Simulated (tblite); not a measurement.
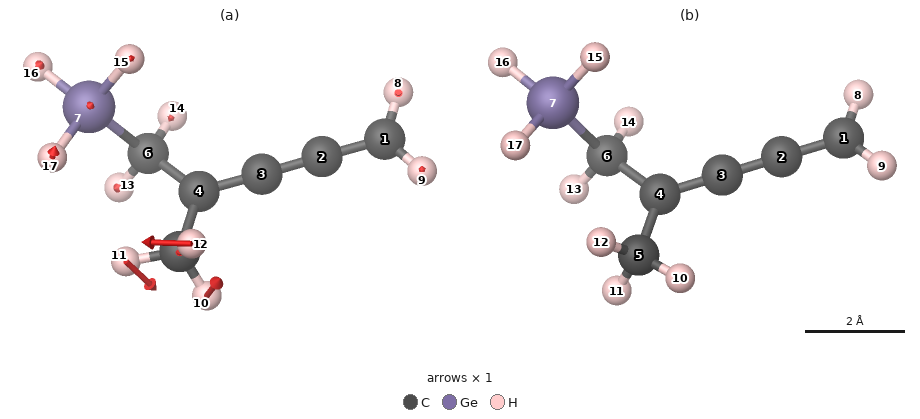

The structure of C6H10Ge before (left) and after (right) a relaxation, at one scale. The red arrows give the displacements, at their true length.

Style: ball-and-stick. Shown at a tilt.

These are results of GFN2-xTB geometry optimisation, gas phase (tblite 0.8.0), not measurements. 

Describe what moved and what it gained.

The energy falls by 20.2 kJ/mol in 128 geometry steps. The largest moves after the best rigid fit, 1.11 Å, are those of H11 and H12. Largest moves by element: H 1.11 Å, Ge 0.16 Å, C 0.13 Å. Some distances before and after: Ge7–H15 1.555 → 1.494 Å, Ge7–H17 1.552 → 1.498 Å, Ge7–H16 1.542 → 1.497 Å, C6–Ge7 1.947 → 1.987 Å. Among the angles between lasting bonds that change: C5–C4–C6 120.7° → 116.7°, C3–C4–C5 118.2° → 121.8°, H8–C1–H9 120.3° → 117.1°. Among other motions, groups turn about C4–C5 by about 60°. Cost: 2.3 s on 1 thread of Intel(R) Xeon(R) Processor @ 2.50GHz, with other jobs on the host.
